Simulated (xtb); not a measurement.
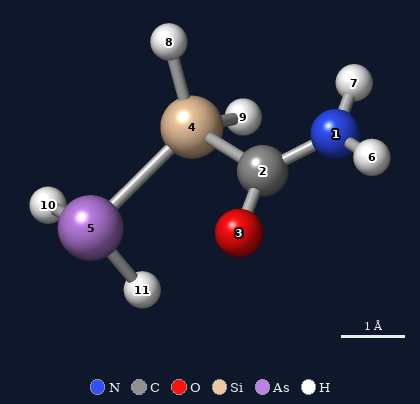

**Figure 1.** The input geometry (ball-and-stick view, seen at a tilt; atoms are numbered from 1 in the order of the input). Bond lengths as drawn: As–H 1.49 to 1.51 Å, As–Si 2.31 Å, C–N 1.34 Å, C–O 1.22 Å, C–Si 1.92 Å, H–N 1.00 to 1.01 Å and H–Si 1.48 Å.

## Calculation of the molecule and its ions of CH$_{6}$AsNOSi

CH$_{6}$AsNOSi, SMILES NC(=O)[SiH2][AsH2], computed with GFN2-xTB (xtb 6.7.1).

The geometry was optimised with GFN2-xTB.

### Output
```
* xtb version 6.7.1
   ID    Z sym.   atoms
    1    7 N      1
    2    6 C      2
    3    8 O      3
    4   14 Si     4
    5   33 As     5
    6    1 H      6-11

           -------------------------------------------------
          |                Calculation Setup                |
           -------------------------------------------------

          program call               : xtb --acc 10 --gfn2 --vipea -- struc.xyz
          coordinate file            : struc.xyz
          omp threads                :                     1

           -------------------------------------------------
          |                 G F N 2 - x T B                 |
           -------------------------------------------------

      * Hamiltonian:
        H0-scaling (s, p, d)           1.850000    2.230000    2.230000
        zeta-weighting                 0.500000
      * Dispersion:
        s8                             2.700000
        a1                             0.520000
        a2                             5.000000
        s9                             5.000000
      * Repulsion:
        kExp                           1.500000    1.000000
        rExp                           1.000000
      * Coulomb:
        alpha                          2.000000
        third order                    shell-resolved
        anisotropic                    true
        a3                             3.000000
        a5                             4.000000
        cn-shift                       1.200000
        cn-exp                         4.000000
        max-rad                        5.000000

          ...................................................
          :                      SETUP                      :
          :.................................................:
          :  # basis functions                  38          :
          :  # atomic orbitals                  36          :
          :  # shells                           18          :
          :  # electrons                        30          :
          :  max. iterations                   250          :
          :  Hamiltonian                  GFN2-xTB          :
          :  restarted?                      false          :
          :  GBSA solvation                  false          :
          :  PC potential                    false          :
          :  electronic temp.          300.0000000     K    :
          :  accuracy                   10.0000000          :
          :  -> integral cutoff          0.2000000E+02      :
          :  -> integral neglect         0.1000000E-06      :
          :  -> SCF convergence          0.1000000E-04 Eh   :
          :  -> wf. convergence          0.1000000E-02 e    :
          :  Broyden damping             0.4000000          :
          :  net charge                          0          :
          :  unpaired electrons                  0          :
          ...................................................

 iter      E             dE          RMSdq      gap      omega  full diag
   1    -16.2451406 -0.162451E+02  0.904E+00    3.94       0.0  T
   2    -16.3738286 -0.128688E+00  0.634E+00    3.20       1.0  T
   3    -16.4144322 -0.406036E-01  0.315E+00    3.46       1.0  T
   4    -16.4124475  0.198475E-02  0.181E+00    3.43       1.0  T
   5    -16.4159587 -0.351129E-02  0.534E-01    3.45       1.0  T
   6    -16.4160405 -0.817311E-04  0.262E-01    3.46       1.0  T
   7    -16.4160896 -0.490750E-04  0.993E-02    3.46       1.0  T
   8    -16.4161022 -0.126792E-04  0.420E-02    3.46       1.0  T
   9    -16.4161031 -0.881681E-06  0.220E-02    3.46       1.4  T
  10    -16.4161037 -0.638010E-06  0.797E-03    3.46       3.8  T
  11    -16.4161039 -0.102854E-06  0.255E-03    3.46      11.8  T

   *** convergence criteria satisfied after 11 iterations ***

         #    Occupation            Energy/Eh            Energy/eV
      -------------------------------------------------------------
         1        2.0000           -0.7368004             -20.0494
       ...           ...                  ...                  ...
         9        2.0000           -0.4698256             -12.7846
        10        2.0000           -0.4416211             -12.0171
        11        2.0000           -0.4317148             -11.7476
        12        2.0000           -0.4233515             -11.5200
        13        2.0000           -0.4136005             -11.2546
        14        2.0000           -0.3826258             -10.4118
        15        2.0000           -0.3644446              -9.9170 (HOMO)
        16                         -0.2372930              -6.4571 (LUMO)
        17                         -0.2018118              -5.4916
        18                         -0.1795320              -4.8853
        19                         -0.1642480              -4.4694
        20                         -0.1385010              -3.7688
       ...                                ...                  ...
        36                          1.2170704              33.1182
      -------------------------------------------------------------
                  HL-Gap            0.1271516 Eh            3.4600 eV
             Fermi-level           -0.3008688 Eh           -8.1871 eV

 SCC (total)                   0 d,  0 h,  0 min,  0.008 sec
 SCC setup                      ...        0 min,  0.000 sec (  1.048%)
 Dispersion                     ...        0 min,  0.000 sec (  0.488%)
 classical contributions        ...        0 min,  0.000 sec (  0.184%)
 integral evaluation            ...        0 min,  0.001 sec ( 17.053%)
 iterations                     ...        0 min,  0.004 sec ( 51.135%)
 molecular gradient             ...        0 min,  0.002 sec ( 28.047%)
 printout                       ...        0 min,  0.000 sec (  1.938%)

         :::::::::::::::::::::::::::::::::::::::::::::::::::::
         ::                     SUMMARY                     ::
         :::::::::::::::::::::::::::::::::::::::::::::::::::::
         :: total energy             -16.276625300976 Eh    ::
         :: gradient norm              0.000036970760 Eh/a0 ::
         :: HOMO-LUMO gap              3.459969859079 eV    ::
         ::.................................................::
         :: SCC energy               -16.416097199603 Eh    ::
         :: -> isotropic ES            0.048269511953 Eh    ::
         :: -> anisotropic ES          0.001494337203 Eh    ::
         :: -> anisotropic XC          0.001492157781 Eh    ::
         :: -> dispersion             -0.007777713093 Eh    ::
         :: repulsion energy           0.139471898627 Eh    ::
         :: add. restraining           0.000000000000 Eh    ::
         :: total charge               0.000000000000 e     ::
         :::::::::::::::::::::::::::::::::::::::::::::::::::::

           -------------------------------------------------
          |        vertical delta SCC IP calculation        |
           -------------------------------------------------

 iter      E             dE          RMSdq      gap      omega  full diag
   1    -15.9174269 -0.159174E+02  0.291E+00    3.46       0.0  T
   2    -15.9150819  0.234506E-02  0.452E+00    3.13       1.0  T
   3    -15.9170062 -0.192429E-02  0.445E+00    3.15       1.0  T
   4    -15.9278943 -0.108882E-01  0.293E+00    3.23       1.0  T
   5    -15.9327691 -0.487476E-02  0.275E+00    3.51       1.0  T
   6    -15.9423213 -0.955225E-02  0.151E+00    3.47       1.0  T
   7    -15.9463755 -0.405417E-02  0.392E-01    3.38       1.0  T
   8    -15.9466154 -0.239900E-03  0.195E-01    3.39       1.0  T
   9    -15.9464194  0.195975E-03  0.368E-01    3.38       1.0  T
  10    -15.9466494 -0.229950E-03  0.985E-02    3.39       1.0  T
  11    -15.9466343  0.150802E-04  0.122E-01    3.39       1.0  T
  12    -15.9466355 -0.123570E-05  0.980E-02    3.39       1.0  T
  13    -15.9466517 -0.162359E-04  0.223E-02    3.39       1.4  T
  14    -15.9466526 -0.886808E-06  0.412E-03    3.39       7.3  T
  15    -15.9466526  0.419417E-08  0.378E-03    3.39       8.0  T
     SCC iter.                  ...        0 min,  0.005 sec
     gradient                   ...        0 min,  0.002 sec
------------------------------------------------------------------------
empirical IP shift (eV):    4.8455
delta SCC IP (eV):    7.9289
------------------------------------------------------------------------
           -------------------------------------------------
          |        vertical delta SCC EA calculation        |
           -------------------------------------------------

 iter      E             dE          RMSdq      gap      omega  full diag
   1    -16.4270612 -0.164271E+02  0.454E+00    1.20       0.0  T
   2    -16.5155619 -0.885007E-01  0.542E+00    0.44       1.0  T
   3    -16.5340889 -0.185269E-01  0.430E+00    0.54       1.0  T
   4    -16.4906442  0.434447E-01  0.341E+00    0.31       1.0  T
   5    -16.5395823 -0.489381E-01  0.136E+00    0.48       1.0  T
   6    -16.5392157  0.366605E-03  0.107E+00    0.47       1.0  T
   7    -16.5370378  0.217785E-02  0.723E-01    0.57       1.0  T
   8    -16.5405808 -0.354303E-02  0.187E-01    0.49       1.0  T
   9    -16.5406023 -0.215019E-04  0.812E-02    0.48       1.0  T
  10    -16.5406014  0.933191E-06  0.395E-02    0.48       1.0  T
  11    -16.5406034 -0.198044E-05  0.771E-03    0.48       3.9  T
  12    -16.5406034 -0.558084E-07  0.329E-03    0.48       9.2  T
     SCC iter.                  ...        0 min,  0.004 sec
     gradient                   ...        0 min,  0.002 sec
------------------------------------------------------------------------
empirical EA shift (eV):    4.8455
delta SCC EA (eV):   -1.4577
------------------------------------------------------------------------
           -------------------------------------------------
          |                Property Printout                |
           -------------------------------------------------

    * Orbital Energies and Occupations

         #    Occupation            Energy/Eh            Energy/eV
      -------------------------------------------------------------
         1        2.0000           -0.5028608             -13.6835
       ...           ...                  ...                  ...
         4        2.0000           -0.3892888             -10.5931
         5        2.0000           -0.3793296             -10.3221
         6        2.0000           -0.3685840             -10.0297
         7        2.0000           -0.3067299              -8.3465
         8        2.0000           -0.2966799              -8.0731
         9        2.0000           -0.2610632              -7.1039
        10        2.0000           -0.2506256              -6.8199
        11        2.0000           -0.2449790              -6.6662
        12        2.0000           -0.2283747              -6.2144
        13        2.0000           -0.2089569              -5.6860
        14        2.0000           -0.1824920              -4.9659
        15        2.0000           -0.1458147              -3.9678
        16        0.9999           -0.0153960              -0.4189 (HOMO)
        17        0.0001            0.0022746               0.0619 (LUMO)
        18                          0.0167036               0.4545
        19                          0.0475213               1.2931
        20                          0.0667794               1.8172
        21                          0.1020772               2.7777
        22                          0.1572578               4.2792
        23                          0.1693390               4.6079
        24                          0.2062603               5.6126
        25                          0.2111121               5.7447
        26                          0.2745710               7.4715
        27                          0.3347898               9.1101
       ...                                ...                  ...
        36                          1.3981657              38.0460
      -------------------------------------------------------------
                  HL-Gap            0.0176705 Eh            0.4808 eV
             Fermi-level           -0.0435830 Eh           -1.1860 eV

     #   Z          covCN         q      C6AA      α(0)
     1   7 N        2.641    -0.317    28.169     7.882
     2   6 C        2.641     0.094    25.902     8.326
     3   8 O        0.869    -0.562    25.206     6.732
     4  14 Si       3.643     0.286   103.033    19.465
     5  33 As       2.878    -0.100   217.182    27.008
     6   1 H        0.860     0.124     1.592     1.976
     7   1 H        0.861     0.104     1.760     2.078
     8   1 H        0.915    -0.194    10.407     5.046
     9   1 H        0.915    -0.185     9.731     4.879
    10   1 H        0.971    -0.146     7.481     4.274
    11   1 H        0.972    -0.104     5.672     3.722

 Mol. C6AA /au·bohr⁶  :       2911.936480
 Mol. C8AA /au·bohr⁸  :     113323.996050
 Mol. α(0) /au        :         91.388556

Wiberg/Mayer (AO) data.
largest (>0.10) Wiberg bond orders for each atom

 ---------------------------------------------------------------------------
     #   Z sym  total        # sym  WBO       # sym  WBO       # sym  WBO
 ---------------------------------------------------------------------------
     1   7 N    3.212 --     2 C    1.125     7 H    0.976     6 H    0.954
                             3 O    0.106
     2   6 C    3.833 --     3 O    1.486     1 N    1.125     4 Si   1.076
     3   8 O    1.926 --     2 C    1.486     5 As   0.189     4 Si   0.111
                             1 N    0.106
     4  14 Si   3.852 --     2 C    1.076     5 As   0.963     9 H    0.834
                             8 H    0.824     3 O    0.111
     5  33 As   3.315 --    10 H    0.976    11 H    0.969     4 Si   0.963
                             3 O    0.189
     6   1 H    0.985 --     1 N    0.954
     7   1 H    0.989 --     1 N    0.976
     8   1 H    0.962 --     4 Si   0.824
     9   1 H    0.965 --     4 Si   0.834
    10   1 H    0.979 --     5 As   0.976
    11   1 H    0.989 --     5 As   0.969
 ---------------------------------------------------------------------------

Topologies differ in total number of bonds
Writing topology from bond orders to xtbtopo.mol

molecular dipole:
                 x           y           z       tot (Debye)
 q only:       -0.746       0.037       1.558
   full:       -1.075       0.343       1.970       5.771
molecular quadrupole (traceless):
                xx          xy          yy          xz          yz          zz
 q only:       -4.345      -1.167       6.490      -1.178       0.836      -2.145
  q+dip:       -3.355      -0.909       6.991       2.726      -0.918      -3.636
   full:       -3.622      -0.261       6.102       3.339      -1.405      -2.480

           -------------------------------------------------
          | TOTAL ENERGY              -16.401124897910 Eh   |
          | GRADIENT NORM               0.147731155323 Eh/α |
          | HOMO-LUMO GAP               0.480839979280 eV   |
           -------------------------------------------------

------------------------------------------------------------------------
------------------------------------------------------------------------
 total:
 *  cpu-time:     0 d,  0 h,  0 min,  0.037 sec
 * ratio c/w:     0.983 speedup
 SCF:
 *  cpu-time:     0 d,  0 h,  0 min,  0.025 sec
 * ratio c/w:     0.985 speedup
```

### Standard error
```
normal termination of xtb
```

This output came from the following input.

### Input (struc.xyz)
```
11
CH6AsNOSi
N      1.01131600     0.20736600     1.90899800
C      0.85532300     0.02620800     0.58595600
O      1.80386400     0.07076400    -0.18438100
Si    -0.88214900    -0.31248000    -0.16634900
As    -0.16319500    -0.42767100    -2.35698900
H      1.93080000     0.37605600     2.29204600
H      0.22963700     0.15971600     2.53591400
H     -1.38746800    -1.55895600     0.43917700
H     -1.78806100     0.74206600     0.32946400
H     -1.55547200    -0.34311400    -2.93515800
H     -0.05460600     1.06004600    -2.44867000
```

Command:
```bash
xtb --acc 10 --gfn2 --vipea -- struc.xyz > struc.out 2> xtb.err
```

### Summary

```csv
quantity,value
outcome,converged
electrons treated,30
total energy,−16.276625 hartree
dispersion energy,−0.007778 hartree
basis functions,38
hardware,"1 thread of Intel Xeon @ 2.70GHz, 189 GiB of memory available, shared host"
peak memory,0.072 GiB
```

### Remarks

Settings noted for this run: method = gfn2-xtb; task = vipea; x = {"accuracy": 10}; geo = {"prev": "A"}. These settings are looser than, or depart from, a standard set-up, so the numbers are not reference values for this system.
